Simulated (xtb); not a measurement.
Run report: C2H6AlNS, geometry relaxation (part 1 of 5)

C2H6AlNS, computed with GFN2-xTB, ALPB solvent toluene (xtb 6.7.1).

The geometry was optimised with GFN2-xTB.

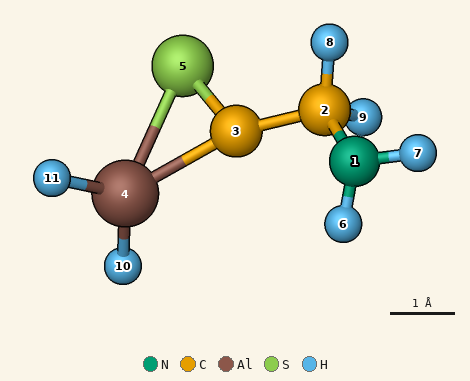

The starting structure (ball-and-stick view, seen at a tilt; atoms are numbered from 1 in the order of the input). Sticks mark near contacts.

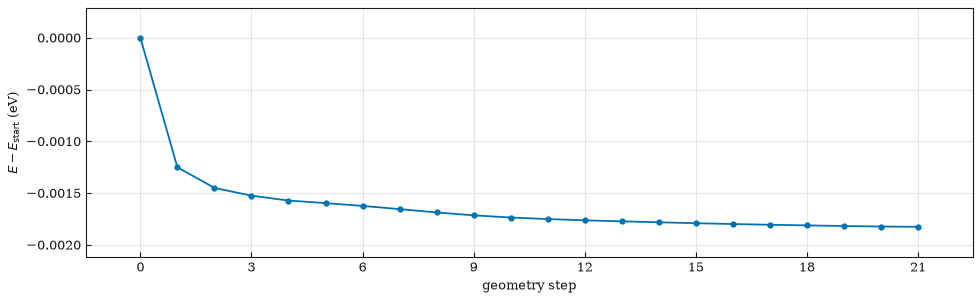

Progress of the relaxation, step by step (steps are counted from 0).

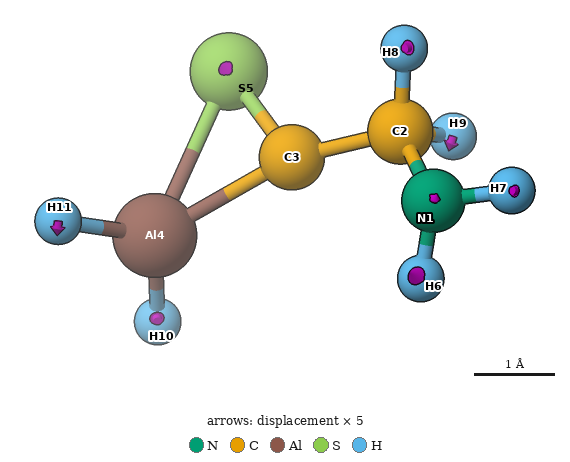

The starting structure with the displacements as pink arrows, magnified 5 times (ball-and-stick view, seen at a tilt). The two geometries are laid on each other by the best rigid fit. Over 21 geometry steps the energy falls by 0.002 eV. The largest move after the best rigid fit is that of H6, 0.063 Å. Largest moves by element: H 0.063 Å, S 0.045 Å, N 0.026 Å, Al 0.012 Å, C 0.009 Å. Among the contacts that change: C3–S5 1.684 → 1.689 Å, Al4–S5 2.347 → 2.342 Å. (Atoms are counted from 1 in the order of the input.)

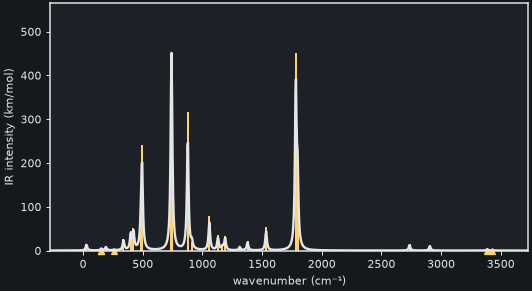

Harmonic infrared spectrum, unscaled: sticks (degenerate modes added up, dark ones marked on the axis) with a Lorentzian envelope of 16 cm⁻¹ full width, scaled to the tallest stick. 27 modes from 28 to 3428 cm⁻¹, none imaginary. The strongest line is at 1782 cm⁻¹ (451 km/mol).

The input that produced these results follows, with the program's output.

Input (mol.json):
```
{"schema_name": "qcschema_molecule", "schema_version": 2, "symbols": ["N", "C", "C", "Al", "S", "H", "H", "H", "H", "H", "H"], "geometry": [-1.1334086, 3.37345593, 0.68244813, -1.72815643, 0.76229095, 1.24429584, 0.20264478, -0.99488033, 0.25302866, 3.07595257, -2.44582339, -1.76812225, 0.18960945, -4.03137353, 1.20237037, -0.69617699, 3.59331045, -1.17198736, -2.60381772, 4.52477157, 1.10750423, -1.91259181, 0.56342373, 3.30067313, -3.55013398, 0.1307048, 0.42408289, 2.49527185, -3.22816245, -4.5063543, 5.78458395, -2.35543023, -0.72919807], "molecular_charge": 0, "molecular_multiplicity": 1}
```

Launched with:
```bash
xtb mol.json --alpb toluene --gfn 2 --ohess vtight --wbo > out.txt
```

Output:
```
* xtb version 6.7.1
   ID    Z sym.   atoms
    1    7 N      1
    2    6 C      2, 3
    3   13 Al     4
    4   16 S      5
    5    1 H      6-11

           -------------------------------------------------
          |                Calculation Setup                |
           -------------------------------------------------

          program call               : xtb mol.json --alpb toluene --gfn 2 --ohess vtight --wbo
          coordinate file            : mol.json
          omp threads                :                     1

           -------------------------------------------------
          |                 G F N 2 - x T B                 |
           -------------------------------------------------

      * Hamiltonian:
        H0-scaling (s, p, d)           1.850000    2.230000    2.230000
        zeta-weighting                 0.500000
      * Dispersion:
        s8                             2.700000
        a1                             0.520000
        a2                             5.000000
        s9                             5.000000
      * Repulsion:
        kExp                           1.500000    1.000000
        rExp                           1.000000
      * Coulomb:
        alpha                          2.000000
        third order                    shell-resolved
        anisotropic                    true
        a3                             3.000000
        a5                             4.000000
        cn-shift                       1.200000
        cn-exp                         4.000000
        max-rad                        5.000000

      * Solvation model:               ALPB
        Solvent                        toluene
        Parameter file                 internal GFN2-xTB/ALPB
        Dielectric constant                7.0000E+00
        Reference state                gsolv [1 M gas/solution]
        Free energy shift                  2.2081E-03 Eh       1.3856E+00 kcal/mol
        Temperature                        2.9815E+02 K
        Density                            8.6700E-01 kg/L
        Solvent mass                       7.8110E+01 g/mol
        Interaction kernel             P16
        Born radius scaling (c1)           1.7172E+00
        Born radii integrator          GBOBC
        Born offset                        0.0000E+00 a0       0.0000E+00 AA
        H-bond correction              false
        Ion screening                  false
        Surface tension                    1.0000E-05 Eh       1.5569E+01 dyn/cm
        Grid points                               230 per atom

          ...................................................
          :                      SETUP                      :
          :.................................................:
          :  # basis functions                  38          :
          :  # atomic orbitals                  36          :
          :  # shells                           18          :
          :  # electrons                        28          :
          :  max. iterations                   250          :
          :  Hamiltonian                  GFN2-xTB          :
          :  restarted?                      false          :
          :  GBSA solvation                   true          :
          :  PC potential                    false          :
          :  electronic temp.          300.0000000     K    :
          :  accuracy                    1.0000000          :
          :  -> integral cutoff          0.2500000E+02      :
          :  -> integral neglect         0.1000000E-07      :
          :  -> SCF convergence          0.1000000E-05 Eh   :
          :  -> wf. convergence          0.1000000E-03 e    :
          :  Broyden damping             0.4000000          :
          :  net charge                          0          :
          :  unpaired electrons                  0          :
          ...................................................

 iter      E             dE          RMSdq      gap      omega  full diag
   1    -14.5892356 -0.145892E+02  0.125E+01    1.18       0.0  T
   2    -14.6378160 -0.485805E-01  0.844E+00    1.21       1.0  T
   3    -14.5459263  0.918898E-01  0.526E+00    1.93       1.0  T
   4    -14.6787204 -0.132794E+00  0.144E+00    1.30       1.0  T
   5    -14.6819338 -0.321344E-02  0.710E-01    1.35       1.0  T
   6    -14.6823343 -0.400410E-03  0.148E-01    1.36       1.0  T
   7    -14.6823529 -0.186566E-04  0.831E-02    1.37       1.0  T
   8    -14.6823566 -0.367298E-05  0.507E-02    1.37       1.0  T
   9    -14.6823602 -0.358924E-05  0.158E-02    1.37       1.9  T
  10    -14.6823604 -0.231137E-06  0.607E-03    1.37       5.0  T
  11    -14.6823604 -0.310123E-07  0.239E-03    1.37      12.6  T
  12    -14.6823605 -0.125806E-07  0.891E-04    1.37      33.8  T
  13    -14.6823605 -0.251889E-09  0.575E-04    1.37      52.4  T

   *** convergence criteria satisfied after 13 iterations ***

         #    Occupation            Energy/Eh            Energy/eV
      -------------------------------------------------------------
         1        2.0000           -0.7286667             -19.8280
       ...           ...                  ...                  ...
         8        2.0000           -0.4932866             -13.4230
         9        2.0000           -0.4735720             -12.8865
        10        2.0000           -0.4442874             -12.0897
        11        2.0000           -0.4332134             -11.7883
        12        2.0000           -0.4161552             -11.3242
        13        2.0000           -0.3847546             -10.4697
        14        2.0000           -0.3777648             -10.2795 (HOMO)
        15                         -0.3274139              -8.9094 (LUMO)
        16                         -0.2168121              -5.8998
        17                         -0.1930108              -5.2521
        18                         -0.1819548              -4.9512
        19                         -0.1451079              -3.9486
       ...                                ...                  ...
        36                          0.9727936              26.4711
      -------------------------------------------------------------
                  HL-Gap            0.0503509 Eh            1.3701 eV
             Fermi-level           -0.3525891 Eh           -9.5944 eV

 SCC (total)                   0 d,  0 h,  0 min,  0.005 sec
 SCC setup                      ...        0 min,  0.000 sec (  3.708%)
 Dispersion                     ...        0 min,  0.000 sec (  0.561%)
 classical contributions        ...        0 min,  0.000 sec (  0.163%)
 integral evaluation            ...        0 min,  0.001 sec ( 16.455%)
 iterations                     ...        0 min,  0.003 sec ( 48.137%)
 molecular gradient             ...        0 min,  0.002 sec ( 29.985%)
 printout                       ...        0 min,  0.000 sec (  0.818%)

         :::::::::::::::::::::::::::::::::::::::::::::::::::::
         ::                     SUMMARY                     ::
         :::::::::::::::::::::::::::::::::::::::::::::::::::::
         :: total energy             -14.540188914691 Eh    ::
         :: total w/o Gsasa/hb       -14.531333327759 Eh    ::
         :: gradient norm              0.004790273224 Eh/a0 ::
         :: HOMO-LUMO gap              1.370118714910 eV    ::
         ::.................................................::
         :: SCC energy               -14.682350464337 Eh    ::
         :: -> isotropic ES            0.039992489523 Eh    ::
         :: -> anisotropic ES          0.004302477240 Eh    ::
         :: -> anisotropic XC          0.006384441508 Eh    ::
         :: -> dispersion             -0.007167539571 Eh    ::
         :: -> Gsolv                  -0.010588657620 Eh    ::
         ::    -> Gelec               -0.001733070688 Eh    ::
         ::    -> Gsasa               -0.011063730070 Eh    ::
         ::    -> Ghb                  0.000000000000 Eh    ::
         ::    -> Gshift               0.002208143139 Eh    ::
         :: repulsion energy           0.142161549647 Eh    ::
         :: add. restraining           0.000000000000 Eh    ::
         :: total charge               0.000000000000 e     ::
         :::::::::::::::::::::::::::::::::::::::::::::::::::::

      -----------------------------------------------------------
     |                   =====================                   |
     |                        A N C O P T                        |
     |                   =====================                   |
     |               Approximate Normal Coordinate               |
     |                Rational Function Optimizer                |
      -----------------------------------------------------------
      -----------------------------------------------------------
     |                   =====================                   |
     |                        A N C O P T                        |
     |                   =====================                   |
     |               Approximate Normal Coordinate               |
     |                Rational Function Optimizer                |
      -----------------------------------------------------------

          ...................................................
          :                      SETUP                      :
          :.................................................:
          :   optimization level         verytight          :
          :   max. optcycles                   220          :
          :   ANC micro-cycles                  20          :
          :   degrees of freedom                27          :
          :.................................................:
          :   RF solver                   davidson          :
          :   write xtbopt.log                true          :
          :   linear?                        false          :
          :   energy convergence         0.1000000E-06 Eh   :
          :   grad. convergence          0.2000000E-03 Eh/α :
          :   maxmium RF displ.          1.0000000          :
          :   Hlow (freq-cutoff)         0.1000000E-01      :
          :   Hmax (freq-cutoff)         5.0000000          :
          :   S6 in model hess.         20.0000000          :
          ...................................................

generating ANC from exact Hessian ...
Using Lindh-Hessian (1995)
 Shifting diagonal of input Hessian by    9.1637381543004503E-003
 Lowest  eigenvalues of input Hessian
    0.000000    0.000000    0.000000    0.000000    0.000000    0.000000
    0.010000    0.010350    0.010704    0.018042    0.019739    0.021916
    0.024022    0.036277    0.066295    0.072424    0.078763    0.097174
 Highest eigenvalues
    0.892388    1.047522    1.096900    1.361281    1.424747    1.554598

........................................................................
.............................. CYCLE    1 ..............................
........................................................................

 iter      E             dE          RMSdq      gap      omega  full diag
   1    -14.6823605 -0.146824E+02  0.109E-04    1.37       0.0  T
   2    -14.6823605 -0.433964E-11  0.659E-05    1.37     457.8  T
   3    -14.6823605  0.544276E-11  0.416E-05    1.37     724.7  T
     SCC iter.                  ...        0 min,  0.001 sec
     gradient                   ...        0 min,  0.002 sec
 * total energy  :   -14.5401889 Eh     change       -0.2726832E-09 Eh
   gradient norm :     0.0047904 Eh/α   predicted     0.0000000E+00 (-100.00%)
   displ. norm   :     0.0466564 α      lambda       -0.8693527E-04
   maximum displ.:     0.0283397 α      in ANC's #3, #5, #6, ...

........................................................................
.............................. CYCLE    2 ..............................
........................................................................

 iter      E             dE          RMSdq      gap      omega  full diag
   1    -14.6822160 -0.146822E+02  0.263E-01    1.36       0.0  T
   2    -14.6822366 -0.206440E-04  0.218E-01    1.37       1.0  T
   3    -14.6822343  0.229591E-05  0.119E-01    1.36       1.0  T
   4    -14.6822074  0.269495E-04  0.827E-02    1.37       1.0  T
   5    -14.6822391 -0.317248E-04  0.991E-03    1.36       3.0  T
   6    -14.6822392 -0.789238E-07  0.464E-03    1.36       6.5  T
   7    -14.6822393 -0.535447E-07  0.110E-03    1.36      27.5  T
   8    -14.6822393 -0.232529E-08  0.303E-04    1.36      99.5  T
   9    -14.6822393 -0.667981E-10  0.145E-04    1.36     207.6  T
     SCC iter.                  ...        0 min,  0.002 sec
     gradient                   ...        0 min,  0.002 sec
 * total energy  :   -14.5402349 Eh     change       -0.4600229E-04 Eh
   gradient norm :     0.0023074 Eh/α   predicted    -0.4356257E-04 (  -5.30%)
   displ. norm   :     0.0203006 α      lambda       -0.1490631E-04
   maximum displ.:     0.0114347 α      in ANC's #3, #7, #5, ...

........................................................................
.............................. CYCLE    3 ..............................
........................................................................
```

Run time: the xtb run behind this (11 atoms in its input) took 0.42 s on one thread of Intel Xeon 6975P-C (Granite Rapids). The host was shared, so the time is rough.
